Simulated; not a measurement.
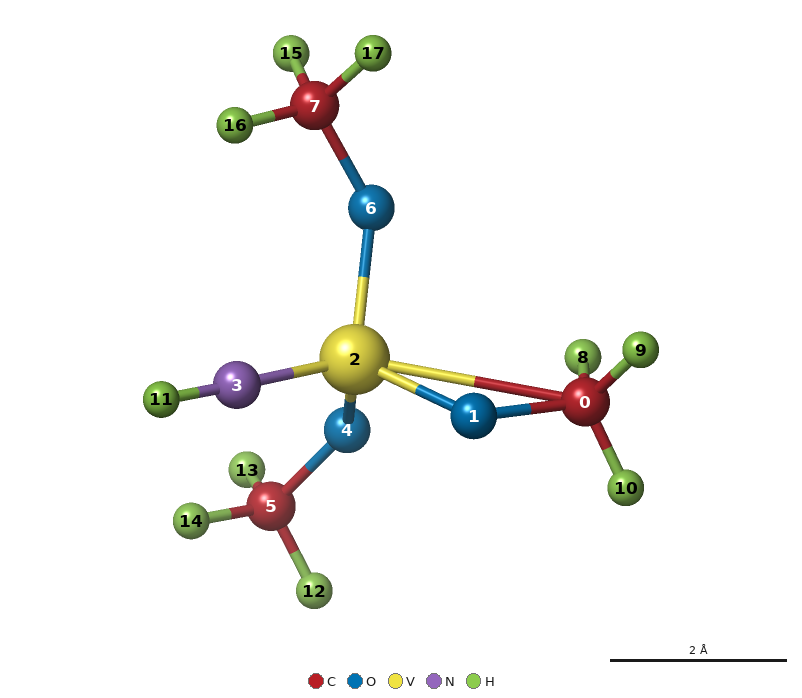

Starting geometry of the run. Atoms are numbered from 0, in the order of the input.

Input:

```yaml
crystal:
  periodic: [false, false, false]
  atoms:
    - {symbol: C, position_ang: [-1.097535, -1.484151, 1.925012]}
    - {symbol: O, position_ang: [0.035456, -0.656847, 1.832589]}
    - {symbol: V, position_ang: [0.292928, 0.115070, 0.247299]}
    - {symbol: N, position_ang: [1.632109, 1.004889, 0.370479]}
    - {symbol: O, position_ang: [-1.071684, 1.144256, -0.158551]}
    - {symbol: C, position_ang: [-1.313671, 2.508657, -0.318765]}
    - {symbol: O, position_ang: [0.500319, -1.105581, -0.998964]}
    - {symbol: C, position_ang: [1.522518, -1.549360, -1.837976]}
    - {symbol: H, position_ang: [-1.673312, -1.535782, 0.988786]}
    - {symbol: H, position_ang: [-0.788280, -2.502275, 2.182221]}
    - {symbol: H, position_ang: [-1.765047, -1.105784, 2.705795]}
    - {symbol: H, position_ang: [2.466309, 1.573546, 0.411271]}
    - {symbol: H, position_ang: [-2.006136, 2.856782, 0.454995]}
    - {symbol: H, position_ang: [-1.769920, 2.689152, -1.297842]}
    - {symbol: H, position_ang: [-0.387234, 3.087546, -0.247765]}
    - {symbol: H, position_ang: [1.184562, -1.517556, -2.879204]}
    - {symbol: H, position_ang: [2.417653, -0.927252, -1.737202]}
    - {symbol: H, position_ang: [1.783363, -2.583810, -1.590478]}
basis:
  gaussian: {orbitals: def2-SVP}
hamiltonian: {xc: {name: r2SCAN}, dispersion: d3bj}
md: {timestep: 0.5 fs, n_steps: 20, ensemble: nvt_nose_hoover, temperature: 500, initial_velocities: maxwell_boltzmann, seed: 977}
```

It was started with:

```sh
dft run in.yaml --threads 4 --pin off --events-out ev --progress --plain --max-ram 41984MiB --backend cuda --devices 0, --max-vram 37GiB
```

What the program printed (its end):

```
mean field -36577.78634288 eV, -1344.2088547869 hartree, gradient 2.6e-5 eV, S^2 0.000000; 1 other end points of the search recorded, 0 dependent functions left out
the calculation of the forces begins
reference -36577.78637073 eV, -1344.2088558101 hartree; 41, 41 occupied and 138, 138 virtual orbitals, 2037 factors
md step    20: t =    10.00 fs  T =   330.8 K  F+E_penalty+E_count = -36577.90795221 eV  E_kin = 0.684186 eV  conserved = -36577.22541815 eV  (28 SCF iters)
Total energy: -36577.90798006 eV, -1344.2133248706 hartree
Atom 0 at    -1.089532    -1.506156     1.904035 Å, force     0.008261    -1.114427     0.226056 eV/Å
Atom 1 at     0.001732    -0.663617     1.810956 Å, force     0.649930     0.943863    -1.000289 eV/Å
Atom 2 at     0.327181     0.138592     0.234389 Å, force    -1.912679    -0.038527     0.880205 eV/Å
Atom 3 at     1.693825     1.003822     0.425773 Å, force    -1.202005    -0.644461    -0.357080 eV/Å
Atom 4 at    -1.141274     1.125072    -0.179728 Å, force     1.014029    -0.852533     0.609030 eV/Å
Atom 5 at    -1.315318     2.489419    -0.315112 Å, force     1.156189     0.623318    -0.073186 eV/Å
Atom 6 at     0.433344    -1.126059    -0.973559 Å, force     0.398658     0.197886    -0.504336 eV/Å
Atom 7 at     1.505806    -1.521101    -1.813149 Å, force    -0.623104    -0.967175     1.254896 eV/Å
Atom 8 at    -1.741549    -1.684612     1.012317 Å, force     0.391290     0.520930     0.035743 eV/Å
Atom 9 at    -0.695449    -2.494284     2.194095 Å, force    -0.139445    -0.306556    -0.014863 eV/Å
Atom 10 at    -1.694223    -1.172137     2.739508 Å, force    -0.703040     0.220831     0.388444 eV/Å
Atom 11 at     2.586630     1.383335     0.209015 Å, force     1.217339     0.642143    -0.090781 eV/Å
Atom 12 at    -1.990018     2.947572     0.415980 Å, force    -0.276433    -0.205562     0.453821 eV/Å
Atom 13 at    -1.737261     2.691319    -1.296256 Å, force    -0.185261     0.281493    -0.618606 eV/Å
Atom 14 at    -0.323669     3.012935    -0.222799 Å, force    -0.601223    -0.065429    -0.144359 eV/Å
Atom 15 at     1.170459    -1.676282    -2.840977 Å, force    -0.159174     0.100114    -0.329736 eV/Å
Atom 16 at     2.263483    -0.750430    -1.740553 Å, force     0.750851     0.138687    -0.292218 eV/Å
Atom 17 at     1.861156    -2.505081    -1.408843 Å, force     0.215819     0.525406    -0.422739 eV/Å
Dipole moment:     0.215059     0.019676    -0.369310 e Å
```

The calculation finished and met its thresholds.

The run behind this (18 atoms in its input) took 23 s of wall time on one NVIDIA H100 GPU, with 4 threads of AMD EPYC 7R13. The host and GPU were shared with other jobs. The program was a development build.
